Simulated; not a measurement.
# Single-point calculation of MgZn₅S₆

The run: single-point calculation of MgZn₅S₆ (P31m, 12 atoms in the cell). Method and program: DFT LDA, scalar-relativistic, plane waves, PAW.

The structure was made by a generator, so it may or may not be a known phase. The run did not end well.

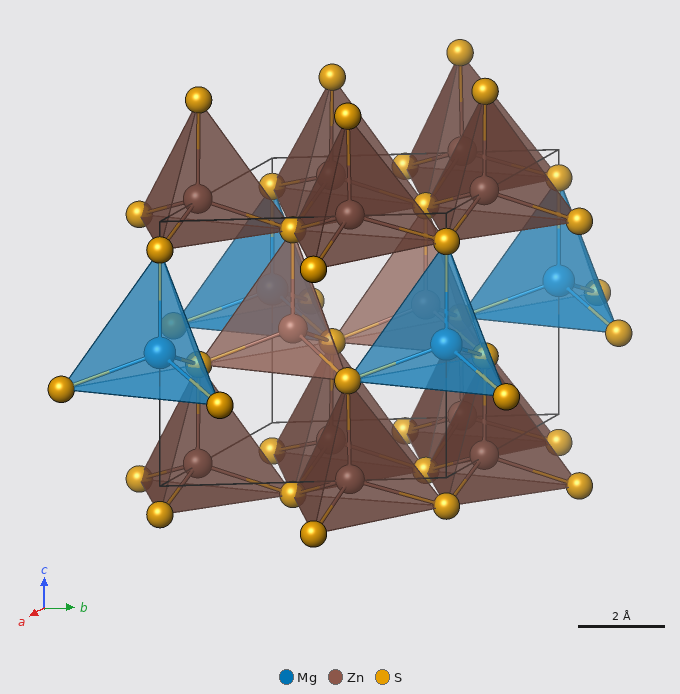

Fig. 1: The input geometry (polyhedral view of the cell of the calculation, seen slightly off an axis; polyhedra are completed across the faces of the cell). An atom can appear more than once, as a periodic image.

### Input
```yaml
crystal:
  lattice:
    - [6.7194440634, 0.0, 0.0]
    - [-3.3597220317, 5.8192092582, 0.0]
    - [0.0, 0.0, 6.3414472082]
  atoms:
    - { symbol: Mg, position: [0.0, 0.0, 0.5038942889] }
    - { symbol: Zn, position: [0.3367989656, 0.3367989656, 0.0052209048] }
    - { symbol: Zn, position: [0.0, 0.6632010344, 0.0052209048] }
    - { symbol: Zn, position: [0.6632010344, 0.0, 0.0052209048] }
    - { symbol: Zn, position: [0.6666666667, 0.3333333333, 0.5047799873] }
    - { symbol: Zn, position: [0.3333333333, 0.6666666667, 0.5047799873] }
    - { symbol: S, position: [0.3443090248, 0.3443090248, 0.3772841487] }
    - { symbol: S, position: [0.0, 0.6556909752, 0.3772841487] }
    - { symbol: S, position: [0.6556909752, 0.0, 0.3772841487] }
    - { symbol: S, position: [0.6666666667, 0.3333333333, 0.8781624658] }
    - { symbol: S, position: [0.3333333333, 0.6666666667, 0.8781624658] }
    - { symbol: S, position: [0.0, 0.0, 0.8927055847] }
basis:
  ecutwfc: 420
kpoints:
  mp_grid: { grid: [6, 6, 4] }
  band_path:
    path:
      - [[0.0, 0.0, 0.0], [0.5, 0.0, 0.0], [0.33333333, 0.33333333, 0.0], [0.0, 0.0, 0.0], [0.0, 0.0, 0.5], [0.5, 0.0, 0.5], [0.33333333, 0.33333333, 0.5], [0.0, 0.0, 0.5]]
      - [[0.5, 0.0, 0.5], [0.5, 0.0, 0.0]]
      - [[0.33333333, 0.33333333, 0.5], [0.33333333, 0.33333333, 0.0], [0.33333333, 0.33333333, -0.5]]
    npoints: 10
hamiltonian:
  xc: lda
scf:
  occupations: { method: gaussian, width: 0.02 }
  n_extra_bands: 30
output:
  forces: true
  stress: true
  eigenvalues: true
  populations: true
  dos: { projected: true, de: 0.02, nscf_kmesh: { grid: [9, 9, 6] } }
  bader: false
  write_density: true
  write_potential: true
  elf: true
  volumetric_format: npy
```

Run as:
```bash
dft run input.yaml --threads 1 --pin off --max-ram 2560MiB --backend cpu --events-out ev --progress --plain --runs-dir out
```

### Log
```
scf.n_extra_bands = 30 over 53 filled bands (N_el = 106.0): the run solves 83 bands
Engine: dft, x86_64-unknown-linux-gnu
Pseudopotentials: kind: paw
Pseudopotential: Mg, paw, valence charge 10, recommended cutoff 420 eV (normal), Mg.paw
Pseudopotential: Zn, paw, valence charge 12, recommended cutoff 420 eV (normal), Zn.paw
Pseudopotential: S, paw, valence charge 6, recommended cutoff 420 eV (normal), S.paw
Functional definition: SPW92
  exchange = slater_x
  correlation = pw_c
Crystal: 12 atoms, lattice volume = 247.962 Å³
Basis set: ecut = 420 eV, 4917 PW (Γ)
Bands: 83, of which v1, the nominal top of the filled ones, is band 53 counted from 1 (52 counted from 0)
Symmetry: 6 space group operations
Space group: P31m (ITA 157), of the structure as read, at distance tolerance 6.3e-5 Å
k-points: 24 of 144 (time reversal used)
Non-local potential: Mg, projectors of the file, l = 0: 3, l = 1: 2, l = 2: 1
Non-local potential: Zn, projectors of the file, l = 0: 2, l = 1: 2, l = 2: 3, l = 3: 1
Non-local potential: S, projectors of the file, l = 0: 2, l = 1: 2, l = 2: 2
PAW form: soft (Blöchl's): semilocal exchange-correlation on the pseudo side does not see the compensation charge
PAW frozen core: Mg, regenerated for the run's functional, and the local potential with it (the file was generated under x = pbe(κ = 0.804, μ = 0.2195149727645171), c = pbe(β = 0.06672455060314922))
PAW frozen core: Zn, regenerated for the run's functional, and the local potential with it (the file was generated under x = pbe(κ = 0.804, μ = 0.2195149727645171), c = pbe(β = 0.06672455060314922))
PAW frozen core: S, regenerated for the run's functional, and the local potential with it (the file was generated under x = pbe(κ = 0.804, μ = 0.2195149727645171), c = pbe(β = 0.06672455060314922))
PAW one-centre angular grid: Mg, 110 points (default); XC on 64 Gauss nodes
PAW one-centre angular grid: Zn, 590 points (default); XC on 64 Gauss nodes
PAW one-centre angular grid: S, 110 points (default); XC on 64 Gauss nodes
Initial density: superposition of atomic densities (neutral atoms: chi_scale 0, normalization atom), corrected by the library's trained network
Initial wavefunctions: pseudopotential atomic-orbital guess
Functional: x = slater, c = lda
SCF iter   1: F=—  HF=-23360.806356 eV  |F-HF|=—  |Δ(HF+E_count)|=         —  Δρ=6.86e-3  dr2=1.13e-1  ethr=1.77e-3  ⟨swp⟩=6.7  Hψ=9021  notcnv=0  defer=204
preconditioner: auto → Resta (q_TF=auto, 2.368 Å⁻¹)  ε∞=4.4  [insulator: Δε(μ)=1.920 eV  Ē_g=12.702 eV  σ=0.020 eV  W_gap=1.00  n_scr=58 (ndim 8)  ℏωp=23.3 eV  f_vac=0.043  D(μ)=0.00/eV (n_scr^D=0)  ε∞_Penn≈4.4]
SCF iter   2: F=—  HF=-23360.774338 eV  |F-HF|=—  |Δ(HF+E_count)|=   3.20e-2  Δρ=3.04e-3  dr2=2.42e-2  ethr=1.06e-4  ⟨swp⟩=3.0  Hψ=3718  notcnv=0  defer=578
SCF iter   3: F=—  HF=-23360.768674 eV  |F-HF|=—  |Δ(HF+E_count)|=   5.66e-3  Δρ=1.76e-3  dr2=4.15e-3  ethr=2.28e-5  ⟨swp⟩=2.0  Hψ=2586  notcnv=0  defer=578
SCF iter   4: F=—  HF=-23360.766754 eV  |F-HF|=—  |Δ(HF+E_count)|=   1.92e-3  Δρ=4.39e-4  dr2=3.71e-4  ethr=3.91e-6  ⟨swp⟩=2.0  Hψ=2575  notcnv=0  defer=578
SCF iter   5: F=—  HF=-23360.766712 eV  |F-HF|=—  |Δ(HF+E_count)|=   4.15e-5  Δρ=8.31e-5  dr2=2.48e-5  ethr=3.50e-7  ⟨swp⟩=3.0  Hψ=3104  notcnv=0  defer=578
SCF iter   6: F=—  HF=-23360.766653 eV  |F-HF|=—  |Δ(HF+E_count)|=   5.88e-5  Δρ=3.42e-5  dr2=2.53e-6  ethr=2.34e-8  ⟨swp⟩=3.0  Hψ=2865  notcnv=0  defer=578
SCF iter   7: F=—  HF=-23360.766654 eV  |F-HF|=—  |Δ(HF+E_count)|=   9.73e-7  Δρ=2.39e-5  dr2=8.77e-7  ethr=2.39e-9  ⟨swp⟩=2.0  Hψ=2686  notcnv=0  defer=578
SCF iter   8: F=-23360.766654 eV  HF=-23360.766654 eV  |F-HF|=1.42e-8  |Δ(HF+E_count)|=   4.63e-7  Δρ=5.40e-6  dr2=6.09e-8  ethr=9.43e-11  ⟨swp⟩=13.6  Hψ=15722  notcnv=0
SCF 1 converged in 8 iterations: F = -23360.766654 eV  dr2 = 6.09e-8
  greatest PAW one-centre occupation: 1.000 electrons in one spin orbital (limit 2), on the Mg atom at site 0 (counted from 0), in its partial waves of l = 1
```

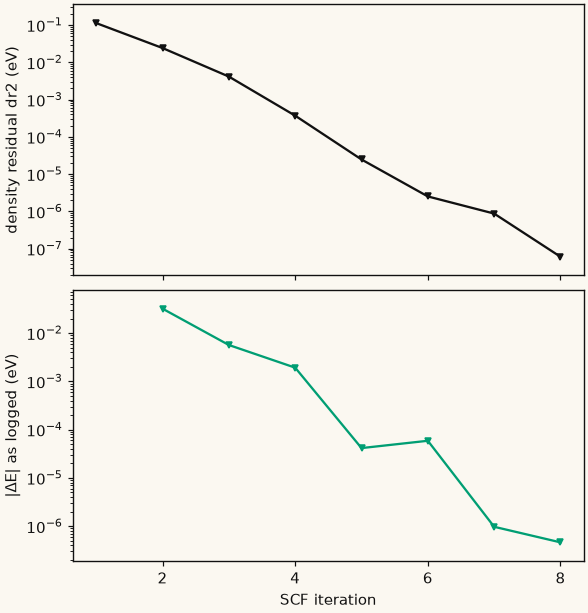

Fig. 2: Convergence of the self-consistent field: density residual dr2 and size of the energy change against the SCF iteration. The run ended after 8 iterations.

```
NSCF: frozen V_eff on 103 k-points
NSCF: frozen V_eff on 62 k-points
```

### What the run reported

| quantity | value |
| --- | --- |
| outcome | stopped at the time limit |
| space group (tolerance 0.01 Å) | P31m (157) |
| hardware | 1 thread of Intel Xeon @ 2.50GHz (Skylake/Cascade Lake), 189 GiB of memory available, shared host |
| wall time | 6 min |
| peak memory | 1.3 GiB |

The run was cut off by its time limit, so the output is incomplete.
